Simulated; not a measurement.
System: the neutral neptunium atom, configuration [Rn] 5f4 6d1 7s2 (high spin). Theory: scalar-relativistic Kohn-Sham, r2SCAN, spin-polarised, spherical densities, finite nucleus (computed with the in-house radial solver).

```
Z 93
configuration [Rn] 5f4 6d1 7s2
relativity scalar-relativistic
functional r2scan,r2scan
spin polarised
nucleus finite rms 5.7436 fm
c 137.035999084
```

Wanted: the electron density ρ(r) on a logarithmic scale.

The density falls from 2.8×10⁶ electrons/bohr³ at the inner end (r = 0.00054 bohr) to 0.001 at r = 5.35 bohr, a common measure of the size of an atom or ion. The steps in the slope mark the shells; the radial density has its minima at 0.017, 0.074 and 0.21 bohr.

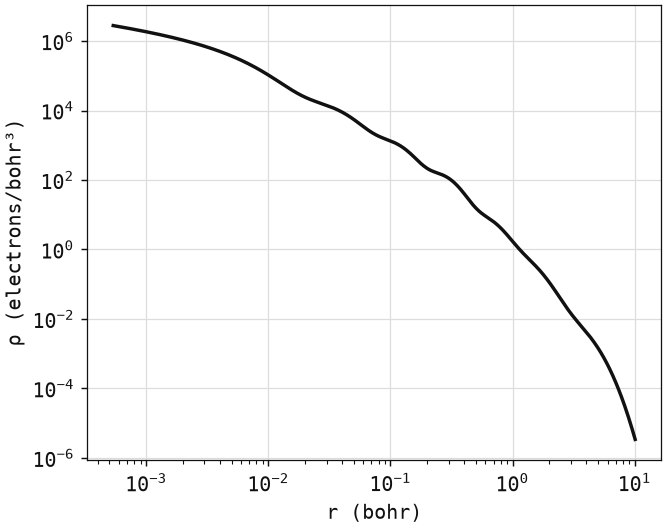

Cost: the run behind this needed 6 s of wall time on one thread (processor not recorded).
